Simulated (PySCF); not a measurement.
# B2Cl3GeH3: core binding energies at several levels of theory, part 3 of 4

PySCF 2.14.0. Atoms count from 0. Earlier steps stand in the parts before.

## Step 7: Core holes by ΔSCF: HF, X2C

What the job is given:

```
{"job": {"kind": "xps", "xc": "HF"}, "charge": 0, "multiplicity": 1}
B     -1.042705     0.178260     0.290269
Ge     0.653603     0.702757    -0.736629
Cl     0.356743     0.532497    -2.890310
B      2.287389    -0.470417    -0.238140
Cl     2.835415    -0.441799     1.421839
Cl     3.102418    -1.474730    -1.396833
H     -2.041630    -0.173458    -0.283572
H     -1.020342     0.215292     1.496712
H      1.013605     2.181172    -0.468879
```

With the program's defaults for keys left out, this is: delta-SCF UKS HF, pcX-2 on the ionised atom, pcseg-1 elsewhere, spin-free X2C.

Log:

```text
ground state, core basis on atom 0 (B), 155 functions
  cycle   1  E = -3525.59182364  |g| = 5.42e-01
  cycle   2  E = -3525.68569182  |g| = 2.98e-01
  cycle   3  E = -3525.71346571  |g| = 5.45e-02
  cycle   4  E = -3525.71536474  |g| = 1.24e-02
  cycle   5  E = -3525.71545539  |g| = 3.47e-03
  cycle   6  E = -3525.71546505  |g| = 1.07e-03
  cycle   7  E = -3525.71546623  |g| = 2.97e-04
  E(ground) = -3525.71546623 Eh
hole in B 1s of atom 0
  cycle   1  E = -3518.05843990  |g| = 1.13e+00
  cycle   2  E = -3517.91343184  |g| = 9.28e-01
  cycle   3  E = -3518.41298384  |g| = 2.81e-01
  cycle   4  E = -3518.46572866  |g| = 6.00e-02
  cycle   5  E = -3518.47090776  |g| = 3.00e-02
  cycle   6  E = -3518.47256249  |g| = 1.22e-02
  cycle   7  E = -3518.47311126  |g| = 5.56e-03
  cycle   8  E = -3518.47322049  |g| = 2.55e-03
  cycle   9  E = -3518.47324102  |g| = 1.30e-03
  cycle  10  E = -3518.47324754  |g| = 7.41e-04
  cycle  11  E = -3518.47325008  |g| = 3.98e-04
  E(ion) = -3518.47325008 Eh   <S^2> = 0.7831   hole on atom = 1.000   binding energy = 197.071 eV
ground state, core basis on atom 2 (Cl), 166 functions
  cycle   1  E = -3525.90637387  |g| = 1.15e-01
  cycle   2  E = -3525.90656001  |g| = 9.48e-03
  cycle   3  E = -3525.90656845  |g| = 2.31e-03
  cycle   4  E = -3525.90656959  |g| = 6.26e-04
  cycle   5  E = -3525.90656982  |g| = 2.22e-04
  E(ground) = -3525.90656982 Eh
hole in Cl 1s of atom 2
  cycle   1  E = -3420.71683337  |g| = 5.42e+00
  cycle   2  E = -3421.82545418  |g| = 1.15e+00
  cycle   3  E = -3421.94540652  |g| = 1.06e-01
  cycle   4  E = -3421.94756770  |g| = 1.39e-02
  cycle   5  E = -3421.94765233  |g| = 3.76e-03
  cycle   6  E = -3421.94766497  |g| = 1.60e-03
  cycle   7  E = -3421.94766765  |g| = 5.13e-04
  cycle   8  E = -3421.94766805  |g| = 1.55e-04
  E(ion) = -3421.94766805 Eh   <S^2> = 0.7527   hole on atom = 1.000   binding energy = 2828.866 eV
hole in Cl 2p of atom 2
  cycle   1  E = -3517.89835876  |g| = 1.63e+00
  cycle   2  E = -3518.30966437  |g| = 5.67e-01
  cycle   3  E = -3518.36009260  |g| = 2.87e-02
  cycle   4  E = -3518.36062887  |g| = 9.53e-03
  cycle   5  E = -3518.36072296  |g| = 4.29e-03
  cycle   6  E = -3518.36074656  |g| = 1.74e-03
  cycle   7  E = -3518.36075077  |g| = 5.92e-04
  cycle   8  E = -3518.36075136  |g| = 2.36e-04
  E(ion) = -3518.36075136 Eh   <S^2> = 0.7588   hole on atom = 1.001   binding energy = 205.332 eV
  2p3/2 = 204.778 eV   2p1/2 = 206.384 eV
ground state, core basis on atom 3 (B), 155 functions
  cycle   1  E = -3525.72283459  |g| = 3.47e-02
  cycle   2  E = -3525.72307275  |g| = 1.00e-02
  cycle   3  E = -3525.72309989  |g| = 4.11e-03
  cycle   4  E = -3525.72310554  |g| = 5.86e-04
  cycle   5  E = -3525.72310580  |g| = 2.09e-04
  E(ground) = -3525.72310580 Eh
hole in B 1s of atom 3
  cycle   1  E = -3517.97929042  |g| = 1.16e+00
  cycle   2  E = -3518.06234991  |g| = 8.57e-01
  cycle   3  E = -3518.39057766  |g| = 1.92e-01
  cycle   4  E = -3518.41106589  |g| = 2.72e-02
  cycle   5  E = -3518.41237073  |g| = 1.45e-02
  cycle   6  E = -3518.41292042  |g| = 7.67e-03
  cycle   7  E = -3518.41310305  |g| = 4.21e-03
  cycle   8  E = -3518.41316899  |g| = 2.25e-03
  cycle   9  E = -3518.41319411  |g| = 1.07e-03
  cycle  10  E = -3518.41319950  |g| = 5.80e-04
  cycle  11  E = -3518.41320124  |g| = 3.30e-04
  E(ion) = -3518.41320124 Eh   <S^2> = 0.8035   hole on atom = 1.000   binding energy = 198.913 eV
ground state, core basis on atom 4 (Cl), 166 functions
  cycle   1  E = -3525.90743888  |g| = 1.16e-01
  cycle   2  E = -3525.90764423  |g| = 1.01e-02
  cycle   3  E = -3525.90765482  |g| = 2.80e-03
  cycle   4  E = -3525.90765648  |g| = 8.19e-04
  cycle   5  E = -3525.90765684  |g| = 3.41e-04
  E(ground) = -3525.90765684 Eh
hole in Cl 1s of atom 4
  cycle   1  E = -3420.66770182  |g| = 5.42e+00
  cycle   2  E = -3421.76907648  |g| = 1.15e+00
  cycle   3  E = -3421.88742161  |g| = 1.07e-01
  cycle   4  E = -3421.88989164  |g| = 1.53e-02
  cycle   5  E = -3421.89001109  |g| = 4.10e-03
  cycle   6  E = -3421.89002797  |g| = 1.66e-03
  cycle   7  E = -3421.89003131  |g| = 6.47e-04
  cycle   8  E = -3421.89003204  |g| = 2.41e-04
  E(ion) = -3421.89003204 Eh   <S^2> = 0.7527   hole on atom = 1.000   binding energy = 2830.464 eV
hole in Cl 2p of atom 4
  cycle   1  E = -3517.84823708  |g| = 1.63e+00
  cycle   2  E = -3518.25265290  |g| = 5.58e-01
  cycle   3  E = -3518.30229720  |g| = 3.15e-02
  cycle   4  E = -3518.30294055  |g| = 1.19e-02
  cycle   5  E = -3518.30306543  |g| = 5.50e-03
  cycle   6  E = -3518.30310545  |g| = 2.37e-03
  cycle   7  E = -3518.30311378  |g| = 9.00e-04
  cycle   8  E = -3518.30311530  |g| = 3.22e-04
  E(ion) = -3518.30311530 Eh   <S^2> = 0.7583   hole on atom = 1.001   binding energy = 206.930 eV
  2p3/2 = 206.375 eV   2p1/2 = 207.981 eV
```

It took 47 s on 1 thread of Arm Neoverse V2, shared host; peak memory 0.66 GiB.

Binding energies by hole, beside the orbital energy of the ground state; the difference holds orbital relaxation and, for a density functional, its self-interaction error:

| hole | stands for | environment | ΔSCF (eV; 2p as the shell's mean) | −ε (eV) | ⟨S²⟩ |
| --- | --- | --- | --- | --- | --- |
| B1s on B0 | B0 | boron bonded to Ge, 2 H | 197.07 | 208.4 | 0.783 |
| Cl1s on Cl2 | Cl2 | chlorine bonded to Ge | 2828.87 | 2862.4 | 0.753 |
| Cl2p on Cl2 | Cl2 | chlorine bonded to Ge | 205.31 | 217.9 | 0.759 |
| B1s on B3 | B3 | boron bonded to 2 Cl, Ge | 198.91 | 210.7 | 0.804 |
| Cl1s on Cl4 | Cl4, Cl5 | chlorine bonded to B | 2830.46 | 2863.7 | 0.753 |
| Cl2p on Cl4 | Cl4, Cl5 | chlorine bonded to B | 206.91 | 219.3 | 0.758 |

Each hole run stands for the others of its class of like atoms.

With the spin-orbit splitting: Cl2 2p3/2 204.78, 2p1/2 206.38 eV; Cl4 2p3/2 206.38, 2p1/2 207.98 eV. The table gives each 2p level as the mean over the whole 2p shell (two parts 2p3/2, one part 2p1/2), which differs a little from the single hole in the log.

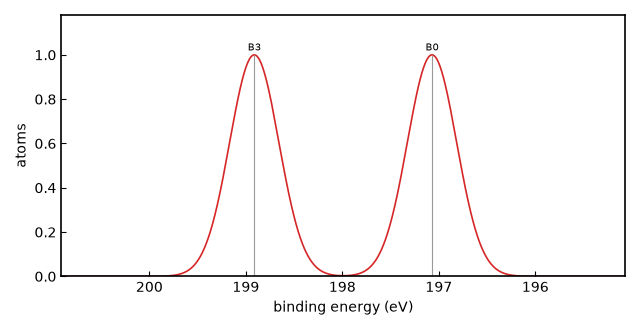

The B1s photoelectron lines, weighted by the number of atoms. Lines are broadened to a width of 0.60 eV (Gaussian).

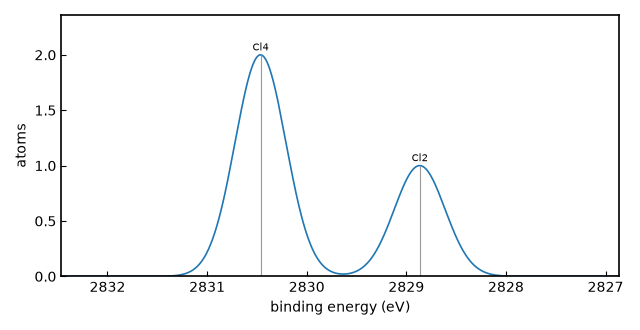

The Cl1s photoelectron lines, weighted by the number of atoms. Lines are broadened to a width of 0.60 eV (Gaussian).

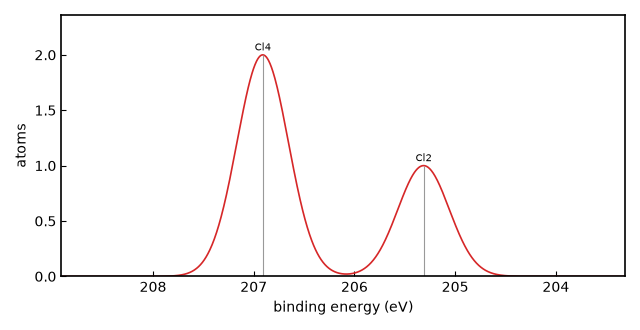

The Cl2p photoelectron lines, weighted by the number of atoms. Lines are broadened to a width of 0.60 eV (Gaussian).

## Step 8: Core holes by ΔSCF: SCAN, X2C

The job, as its differences from that of step 7:

```diff
@@ -1,2 +1,2 @@
-{"job": {"kind": "xps", "xc": "HF"}, "charge": 0, "multiplicity": 1}
+{"job": {"kind": "xps", "basis": "pcX-1"}, "charge": 0, "multiplicity": 1}
 B     -1.042705     0.178260     0.290269
```

Method: delta-SCF UKS SCAN, pcX-1 on the ionised atom, pcseg-1 elsewhere, spin-free X2C.

Log:

```text
ground state, core basis on atom 0 (B), 134 functions
  cycle   1  E = -3529.94148875  |g| = 3.49e-01
  cycle   2  E = -3529.87313432  |g| = 5.84e-01
  cycle   3  E = -3529.97824643  |g| = 7.83e-02
  cycle   4  E = -3529.98006689  |g| = 2.50e-02
  cycle   5  E = -3529.98023404  |g| = 8.98e-03
  cycle   6  E = -3529.98026397  |g| = 1.44e-03
  cycle   7  E = -3529.98026654  |g| = 7.16e-04
  cycle   8  E = -3529.98026708  |g| = 1.39e-04
  E(ground) = -3530.12795962 Eh
hole in B 1s of atom 0
  cycle   1  E = -3522.32116198  |g| = 1.14e+00
  cycle   2  E = -3520.08882728  |g| = 2.03e+00
  cycle   3  E = -3522.53939153  |g| = 4.93e-01
  cycle   4  E = -3521.78394341  |g| = 9.63e-01
  cycle   5  E = -3522.71189001  |g| = 2.31e-01
  cycle   6  E = -3522.72800346  |g| = 1.70e-01
  cycle   7  E = -3522.73162557  |g| = 2.09e-01
  cycle   8  E = -3522.75096715  |g| = 1.38e-01
  cycle   9  E = -3522.75599754  |g| = 1.15e-01
  cycle  10  E = -3522.76489356  |g| = 4.92e-02
  cycle  11  E = -3522.76535645  |g| = 4.24e-02
  cycle  12  E = -3522.76678707  |g| = 1.04e-02
  cycle  13  E = -3522.76686593  |g| = 3.17e-03
  cycle  14  E = -3522.76687060  |g| = 8.14e-04
  cycle  15  E = -3522.76687697  |g| = 3.18e-04
  E(ion) = -3522.91288429 Eh   <S^2> = 1.3450   hole on atom = 1.000   binding energy = 196.332 eV
ground state, core basis on atom 2 (Cl), 146 functions
  cycle   1  E = -3530.16286658  |g| = 3.14e-01
  cycle   2  E = -3530.16303113  |g| = 2.99e-02
  cycle   3  E = -3530.16303542  |g| = 1.25e-02
  cycle   4  E = -3530.16304466  |g| = 5.01e-03
  cycle   5  E = -3530.16305371  |g| = 1.06e-03
  cycle   6  E = -3530.16305584  |g| = 2.45e-04
  E(ground) = -3530.29302106 Eh
hole in Cl 1s of atom 2
  cycle   1  E = -3424.97922320  |g| = 5.47e+00
  cycle   2  E = -3425.55572054  |g| = 2.09e+00
  cycle   3  E = -3426.00487535  |g| = 6.73e-01
  cycle   4  E = -3426.18429304  |g| = 2.61e-01
  cycle   5  E = -3426.22467114  |g| = 1.10e-01
  cycle   6  E = -3426.23265863  |g| = 2.93e-02
  cycle   7  E = -3426.23307762  |g| = 1.45e-02
  cycle   8  E = -3426.23319600  |g| = 5.69e-03
  cycle   9  E = -3426.23321576  |g| = 1.30e-03
  cycle  10  E = -3426.23321901  |g| = 3.17e-04
  E(ion) = -3426.37195771 Eh   <S^2> = 0.7522   hole on atom = 1.000   binding energy = 2827.836 eV
hole in Cl 2p of atom 2
  cycle   1  E = -3522.11412220  |g| = 1.70e+00
  cycle   2  E = -3522.17813590  |g| = 1.19e+00
  cycle   3  E = -3522.54618277  |g| = 2.29e-01
  cycle   4  E = -3522.56963434  |g| = 1.47e-01
  cycle   5  E = -3522.58451461  |g| = 4.07e-02
  cycle   6  E = -3522.58557874  |g| = 1.27e-02
  cycle   7  E = -3522.58566364  |g| = 4.88e-03
  cycle   8  E = -3522.58567549  |g| = 1.55e-03
  cycle   9  E = -3522.58567868  |g| = 3.12e-04
  E(ion) = -3522.72566982 Eh   <S^2> = 0.7518   hole on atom = 1.001   binding energy = 205.918 eV
  2p3/2 = 205.325 eV   2p1/2 = 206.967 eV
ground state, core basis on atom 3 (B), 134 functions
  cycle   1  E = -3529.97889106  |g| = 2.49e-02
  cycle   2  E = -3529.97869355  |g| = 2.94e-02
  cycle   3  E = -3529.97894926  |g| = 9.50e-03
  cycle   4  E = -3529.97897007  |g| = 1.25e-03
  cycle   5  E = -3529.97896951  |g| = 2.18e-04
  E(ground) = -3530.12754498 Eh
hole in B 1s of atom 3
  cycle   1  E = -3522.24935085  |g| = 1.18e+00
  cycle   2  E = -3519.15693671  |g| = 2.47e+00
  cycle   3  E = -3522.54197769  |g| = 4.36e-01
  cycle   4  E = -3521.50555370  |g| = 9.86e-01
  cycle   5  E = -3522.66726804  |g| = 1.62e-01
  cycle   6  E = -3522.68266599  |g| = 1.27e-01
  cycle   7  E = -3522.69201521  |g| = 4.86e-02
  cycle   8  E = -3522.69309615  |g| = 4.40e-02
  cycle   9  E = -3522.69437622  |g| = 1.59e-02
  cycle  10  E = -3522.69456089  |g| = 9.56e-03
  cycle  11  E = -3522.69453579  |g| = 1.16e-02
  cycle  12  E = -3522.69469470  |g| = 3.83e-03
  cycle  13  E = -3522.69469565  |g| = 3.06e-03
  cycle  14  E = -3522.69469900  |g| = 1.41e-03
  cycle  15  E = -3522.69469957  |g| = 2.72e-04
  E(ion) = -3522.83868516 Eh   <S^2> = 0.9088   hole on atom = 1.000   binding energy = 198.340 eV
ground state, core basis on atom 4 (Cl), 146 functions
  cycle   1  E = -3530.16476329  |g| = 3.13e-01
  cycle   2  E = -3530.16491117  |g| = 2.46e-02
  cycle   3  E = -3530.16488954  |g| = 1.31e-02
  cycle   4  E = -3530.16491921  |g| = 1.08e-02
  cycle   5  E = -3530.16494842  |g| = 6.55e-04
  cycle   6  E = -3530.16494879  |g| = 3.23e-04
  E(ground) = -3530.29490951 Eh
hole in Cl 1s of atom 4
  cycle   1  E = -3424.92665680  |g| = 5.47e+00
  cycle   2  E = -3424.26273226  |g| = 2.53e+00
  cycle   3  E = -3420.48961901  |g| = 2.51e+00
  cycle   4  E = -3426.04103985  |g| = 4.23e-01
  cycle   5  E = -3425.80411835  |g| = 7.22e-01
  cycle   6  E = -3426.17196926  |g| = 8.67e-02
  cycle   7  E = -3426.17577248  |g| = 4.69e-02
  cycle   8  E = -3426.17731381  |g| = 1.59e-02
  cycle   9  E = -3426.17746997  |g| = 5.99e-03
  cycle  10  E = -3426.17749107  |g| = 1.82e-03
  cycle  11  E = -3426.17749434  |g| = 4.83e-04
  E(ion) = -3426.31561995 Eh   <S^2> = 0.7522   hole on atom = 1.000   binding energy = 2829.421 eV
hole in Cl 2p of atom 4
  cycle   1  E = -3522.06164054  |g| = 1.70e+00
  cycle   2  E = -3521.23815574  |g| = 1.67e+00
  cycle   3  E = -3522.10255862  |g| = 7.31e-01
  cycle   4  E = -3522.49082465  |g| = 2.53e-01
  cycle   5  E = -3522.51750900  |g| = 1.36e-01
  cycle   6  E = -3522.52969222  |g| = 2.86e-02
  cycle   7  E = -3522.53017081  |g| = 8.97e-03
  cycle   8  E = -3522.53022102  |g| = 2.64e-03
  cycle   9  E = -3522.53022563  |g| = 5.15e-04
  cycle  10  E = -3522.53022530  |g| = 2.17e-04
  E(ion) = -3522.66917588 Eh   <S^2> = 0.7516   hole on atom = 1.001   binding energy = 207.507 eV
  2p3/2 = 206.909 eV   2p1/2 = 208.551 eV
```

Wall time 29 s (1 thread of Arm Neoverse V2, shared host); peak memory 0.43 GiB.

The holes in one table. −ε is the ground-state orbital energy:

| hole | stands for | environment | ΔSCF (eV; 2p as the shell's mean) | −ε (eV) | ⟨S²⟩ |
| --- | --- | --- | --- | --- | --- |
| B1s on B0 | B0 | boron bonded to Ge, 2 H | 196.33 (doubtful) | 181.5 | 1.345 |
| Cl1s on Cl2 | Cl2 | chlorine bonded to Ge | 2827.84 | 2763.3 | 0.752 |
| Cl2p on Cl2 | Cl2 | chlorine bonded to Ge | 205.87 | 193.0 | 0.752 |
| B1s on B3 | B3 | boron bonded to 2 Cl, Ge | 198.34 (doubtful) | 183.4 | 0.909 |
| Cl1s on Cl4 | Cl4, Cl5 | chlorine bonded to B | 2829.42 | 2764.7 | 0.752 |
| Cl2p on Cl4 | Cl4, Cl5 | chlorine bonded to B | 207.46 | 194.5 | 0.752 |

Each hole run stands for the others of its class of like atoms.

Doubtful: the ion did not converge, its hole moved, or its ⟨S²⟩ is well above 0.75.

With the spin-orbit splitting: Cl2 2p3/2 205.32, 2p1/2 206.97 eV; Cl4 2p3/2 206.91, 2p1/2 208.55 eV. The table gives each 2p level as the mean over the whole 2p shell (two parts 2p3/2, one part 2p1/2), which differs a little from the single hole in the log.

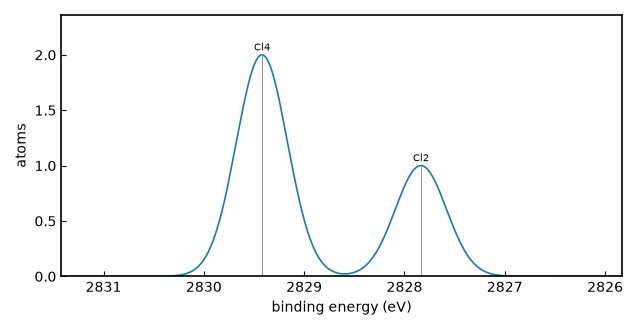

The Cl1s photoelectron lines, weighted by the number of atoms. Lines are broadened to a width of 0.60 eV (Gaussian).

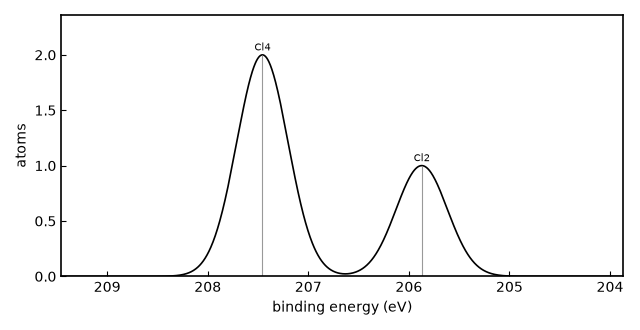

The Cl2p photoelectron lines, weighted by the number of atoms. Lines are broadened to a width of 0.60 eV (Gaussian).

(Continued in part 4 of 4.)
